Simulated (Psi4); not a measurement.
# Run report: SnHCl2O, single-point calculation

SnHCl2O, multiplicity 2, computed with wB97X-D/def2-SVP, UKS, core potentials def2 (Psi4 1.11).

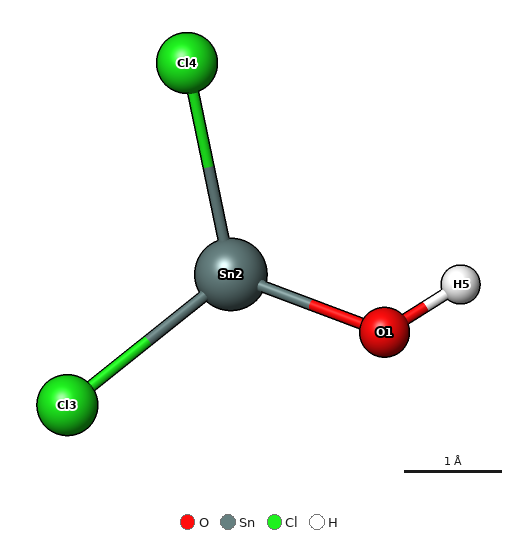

The input geometry (ball-and-stick view, seen on its broad side; atoms are numbered from 1 in the order of the input). Sticks mark near contacts. Bond lengths as drawn: Cl–Sn 2.28 to 2.30 Å, H–O 0.96 Å and O–Sn 1.93 Å.

## Key numbers

| quantity | value |
| --- | --- |
| outcome | converged |
| total energy | −1210.289651 hartree |
| dispersion energy | −0.001248 hartree |
| basis functions | 81 |
| ⟨S²⟩ | 0.755 |
| dipole moment | 2.72 D |
| hardware | 1 thread of Intel Xeon @ 2.50GHz (Skylake/Cascade Lake), 189 GiB of memory available, shared host |
| wall time | 17 s |
| peak memory | 0.48 GiB |

## Input (cl2hosn.dat)
```
memory 1.6 GB

molecule {
  0 2
  O     -0.674300     0.477500     1.363600
  Sn     0.251900    -0.201000    -0.189900
  Cl     1.931200    -1.529700     0.595300
  Cl    -1.175400    -1.411300    -1.519500
  H     -1.396100     1.074500     1.143600
  units angstrom
  symmetry c1
}

set {
  basis def2-SVP
  reference uks
}

energy("wb97x-d")
```

Launch command:
```bash
psi4 -n 1 cl2hosn.dat cl2hosn.out
```

## Log
```
Psi4 1.11 release

   => Loading Basis Set <=

    Name: DEF2-SVP
    Role: ORBITAL
    Keyword: BASIS

    !!!  WARNING: ECP capability is in beta. Please check occupations closely.  !!!

   => WB97X-D: Empirical Dispersion <=

    Chai and Head-Gordon Dispersion Correction

        s6 =       1.000000

         ---------------------------------------------------------
                                   SCF
                              UKS Reference
                        1 Threads,   1525 MiB Core
         ---------------------------------------------------------

  ==> Geometry <==

    Molecular point group: c1
    Full point group: C1

    Geometry (in Angstrom), charge = 0, multiplicity = 2:

       Center              X                  Y                   Z               Mass
    ------------   -----------------  -----------------  -----------------  -----------------
         O           -0.889151379601     1.049061331546     1.518908530311    15.994914619570
         SN           0.037048620399     0.370561331546    -0.034591469689   119.902201630000
         CL           1.716348620399    -0.958138668454     0.750608530311    34.968852682000
         CL          -1.390251379601    -0.839738668454    -1.364191469689    34.968852682000
         H           -1.610951379601     1.646061331546     1.298908530311     1.007825032230

  Running in c1 symmetry.

  Rotational constants: A =      0.10851  B =      0.06225  C =      0.04435 [cm^-1]
  Rotational constants: A =   3253.19436  B =   1866.34798  C =   1329.63862 [MHz]
  Nuclear repulsion =  317.526220520503671

  Charge       = 0
  Multiplicity = 2
  Electrons    = 65
  Nalpha       = 33
  Nbeta        = 32

  ==> Algorithm <==

  SCF Algorithm Type is DF.
  DIIS enabled.
  MOM disabled.
  Fractional occupation disabled.
  Guess Type is SAD.
  Energy threshold   = 1.00e-06
  Density threshold  = 1.00e-06
  Integral threshold = 1.00e-12

  ==> Primary Basis <==

  Basis Set: DEF2-SVP
    Blend: DEF2-SVP
    Number of shells: 35
    Number of basis functions: 81
    Number of Cartesian functions: 86
    Spherical Harmonics?: true
    Max angular momentum: 2

  Core potential: DEF2-SVP
    Number of shells: 4
    Number of ECP primitives: 18
    Number of ECP core electrons: 28
    Max angular momentum: 3

  ==> DFT Potential <==

   => LibXC <=

    Version 7.1.2

   => Composite Functional: WB97X-D <=

    wB97X-D Hyb-GGA Exchange-Correlation Functional

    Deriv               =              1
    GGA                 =           TRUE
    Meta                =          FALSE

    Exchange Hybrid     =           TRUE
    MP2 Hybrid          =          FALSE

   => Exchange-Correlation Functionals <=

    1.0000   wB97X-D range-separated functional

   => Exact (HF) Exchange <=

    0.7780            HF,LR [omega = 0.2000]
    0.2220               HF

   => LibXC Density Thresholds  <==

    XC_HYB_GGA_XC_WB97X_D:  1.00E-14

   => Molecular Quadrature <=

    Radial Scheme          =       TREUTLER
    Pruning Scheme         =           NONE
    Nuclear Scheme         =       TREUTLER

    Blocking Scheme        =         OCTREE
    BS radius alpha        =              1
    Pruning alpha          =              1
    Radial Points          =             75
    Spherical Points       =            302
    Total Points           =         106937
    Total Blocks           =            874
    Max Points             =            255
    Max Functions          =             78
    Weights Tolerance      =       1.00E-15

   => Loading Basis Set <=

    Name: (DEF2-SVP AUX)
    Role: JKFIT
    Keyword: DF_BASIS_SCF

  ==> Integral Setup <==

  DFHelper Memory: AOs need 0.083 GiB; user supplied 0.943 GiB.
  SCF_SUBTYPE=INCORE selected. In-core MEM_DF algorithm will be used.
  Using in-core AOs.

  ==> MemDFJK: Density-Fitted J/K Matrices <==

    J tasked:                   Yes
    K tasked:                   Yes
    wK tasked:                  Yes
    Omega:                2.000E-01
    Memory [MiB]:               965
    Algorithm:                 Core
    Schwarz Cutoff:           1E-12
    Mask sparsity (%):       5.4565
    Fitting Condition:        1E-10

   => Auxiliary Basis Set <=

  Basis Set: (DEF2-SVP AUX)
    Blend: DEF2-UNIVERSAL-JKFIT
    Number of shells: 153
    Number of basis functions: 569
    Number of Cartesian functions: 732
    Spherical Harmonics?: true
    Max angular momentum: 5

  Cached 100.0% of DFT collocation blocks in 0.174 [GiB].

  Minimum eigenvalue in the overlap matrix is 2.6981363631E-02.
  Reciprocal condition number of the overlap matrix is 6.9639481028E-03.
    Using symmetric orthogonalization.

  ==> Pre-Iterations <==

  SCF Guess: Superposition of Atomic Densities via on-the-fly atomic UHF (no occupation information).

   -------------------------
    Irrep   Nso     Nmo
   -------------------------
     A         81      81
   -------------------------
    Total      81      81
   -------------------------

  ==> Iterations <==

                           Total Energy        Delta E     RMS |[F,P]|

   @DF-UKS iter SAD: -1208.57911667733833   -1.20858e+03   0.00000e+00
   @DF-UKS iter   1: -1210.06377204030059   -1.48466e+00   8.93360e-03 ADIIS/DIIS
   @DF-UKS iter   2: -1209.84698800282376    2.16784e-01   1.28484e-02 ADIIS/DIIS
   @DF-UKS iter   3: -1210.28429046899168   -4.37302e-01   1.22786e-03 ADIIS/DIIS
   @DF-UKS iter   4: -1210.28908775687728   -4.79729e-03   3.02548e-04 ADIIS/DIIS
   @DF-UKS iter   5: -1210.28953308514315   -4.45328e-04   1.15542e-04 ADIIS/DIIS
   @DF-UKS iter   6: -1210.28962404524623   -9.09601e-05   4.67164e-05 DIIS
   @DF-UKS iter   7: -1210.28964756099344   -2.35157e-05   1.16525e-05 DIIS
   @DF-UKS iter   8: -1210.28965002852874   -2.46754e-06   4.66945e-06 DIIS
   @DF-UKS iter   9: -1210.28965048811324   -4.59584e-07   2.20068e-06 DIIS
   @DF-UKS iter  10: -1210.28965060276073   -1.14647e-07   7.69248e-07 DIIS
  Energy and wave function converged.

  ==> Post-Iterations <==

   Electrons on quadrature grid:
      Nalpha   =   32.9999853879 ; deviation = -1.461e-05
      Nbeta    =   31.9999842990 ; deviation = -1.570e-05
      Ntotal   =   64.9999696869 ; deviation = -3.031e-05

   @Spin Contamination Metric:   4.770311628E-03
   @S^2 Expected:                7.500000000E-01
   @S^2 Observed:                7.547703116E-01
   @S   Expected:                5.000000000E-01
   @S   Observed:                5.000000000E-01

    Orbital Energies [Eh]
    ---------------------

    Alpha Occupied:

       1A   -101.677208     2A   -101.676062     3A    -19.279124
       4A     -9.585215     5A     -9.583967     6A     -7.338004
       7A     -7.336676     8A     -7.330498     9A     -7.329930
      10A     -7.329297    11A     -7.328841    12A     -5.267298
      13A     -3.605426    14A     -3.604739    15A     -3.602116
      16A     -1.193242    17A     -1.180931    18A     -1.175478
      19A     -1.172047    20A     -1.171557    21A     -1.073641
      22A     -0.922931    23A     -0.906634    24A     -0.633266
      25A     -0.549381    26A     -0.480554    27A     -0.467502
      28A     -0.441515    29A     -0.422502    30A     -0.415558
      31A     -0.410306    32A     -0.405970    33A     -0.314811

    Alpha Virtual:

      34A      0.049390    35A      0.065664    36A      0.083030
      37A      0.167407    38A      0.219424    39A      0.277256
      40A      0.279609    41A      0.334597    42A      0.393278
      43A      0.397582    44A      0.438589    45A      0.519668
      46A      0.589055    47A      0.667306    48A      0.705521
      49A      0.720567    50A      0.844738    51A      0.855597
      52A      0.858741    53A      0.860600    54A      0.863848
      55A      0.883698    56A      0.887120    57A      0.896968
      58A      0.940816    59A      0.973324    60A      1.003835
      61A      1.017167    62A      1.025215    63A      1.098601
      64A      1.112543    65A      1.120497    66A      1.215530
      67A      1.321007    68A      1.376338    69A      1.391183
      70A      1.523858    71A      1.701967    72A      2.284865
      73A      2.721048    74A      2.821910    75A      3.023520
      76A      3.030959    77A      3.766345    78A     14.730941
      79A     15.360505    80A     15.543033    81A     52.454677

    Beta Occupied:

       1A   -101.676040     2A   -101.674800     3A    -19.274449
       4A     -9.583870     5A     -9.582511     6A     -7.334565
       7A     -7.332928     8A     -7.329059     9A     -7.328993
      10A     -7.327897    11A     -7.327705    12A     -5.264612
      13A     -3.603207    14A     -3.601963    15A     -3.599975
      16A     -1.188878    17A     -1.178174    18A     -1.171750
      19A     -1.169067    20A     -1.168404    21A     -1.062522
      22A     -0.915026    23A     -0.898607    24A     -0.622367
      25A     -0.536900    26A     -0.466393    27A     -0.447094
      28A     -0.431972    29A     -0.410412    30A     -0.409691
      31A     -0.406595    32A     -0.403355

    Beta Virtual:

      33A     -0.101366    34A      0.054292    35A      0.075975
      36A      0.094390    37A      0.169385    38A      0.219892
      39A      0.277535    40A      0.279448    41A      0.334554
      42A      0.398977    43A      0.406146    44A      0.452537
      45A      0.522500    46A      0.592565    47A      0.669927
      48A      0.708134    49A      0.723822    50A      0.851849
      51A      0.861141    52A      0.862263    53A      0.864712
      54A      0.867989    55A      0.891200    56A      0.894941
      57A      0.902236    58A      0.949256    59A      0.981688
      60A      1.006141    61A      1.020320    62A      1.029712
      63A      1.106055    64A      1.118405    65A      1.125182
      66A      1.219703    67A      1.325656    68A      1.380192
      69A      1.396316    70A      1.524547    71A      1.705304
      72A      2.288227    73A      2.734945    74A      2.835548
      75A      3.033772    76A      3.036403    77A      3.771228
      78A     14.736436    79A     15.361644    80A     15.544019
      81A     52.455182

    Final Occupation by Irrep:
              A
    DOCC [    32 ]
    SOCC [     1 ]
    NA   [    33 ]
    NB   [    32 ]

  @DF-UKS Final Energy: -1210.28965060276073

   => Energetics <=

    Nuclear Repulsion Energy =            317.5262205205036707
    One-Electron Energy =               -2384.6399844897823641
    Two-Electron Energy =                 917.0226950202231819
    DFT Exchange-Correlation Energy =     -60.1973333539348232
    Empirical Dispersion Energy =          -0.0012482997701059
    VV10 Nonlocal Energy =                  0.0000000000000000
    Total Energy =                      -1210.2896506027607302

  UHF NO Occupations:
  HONO-2 :   31  A 1.9993743
  HONO-1 :   32  A 1.9988954
  HONO-0 :   33  A 1.0000000
  LUNO+0 :   34  A 0.0011046
  LUNO+1 :   35  A 0.0006257
  LUNO+2 :   36  A 0.0005470
  LUNO+3 :   37  A 0.0000203

Computation Completed

Properties will be evaluated at   0.000000,   0.000000,   0.000000 [a0]

Properties computed using the SCF density matrix

 Multipole Moments:

 ------------------------------------------------------------------------------------
     Multipole            Electronic (a.u.)      Nuclear  (a.u.)        Total (a.u.)
 ------------------------------------------------------------------------------------

 L = 1.  Multiply by 2.5417464519 to convert [e a0] to [Debye]
 Dipole X            :          4.1961532           -4.4700332           -0.2738800
 Dipole Y            :         24.3658455          -23.3816068            0.9842387
 Dipole Z            :         -4.5826545            4.2674825           -0.3151720
 Magnitude           :                                                    1.0691443

 ------------------------------------------------------------------------------------

	total time  =         14 seconds =       0.23 minutes

    Psi4 run time: 0:00:14.07
```
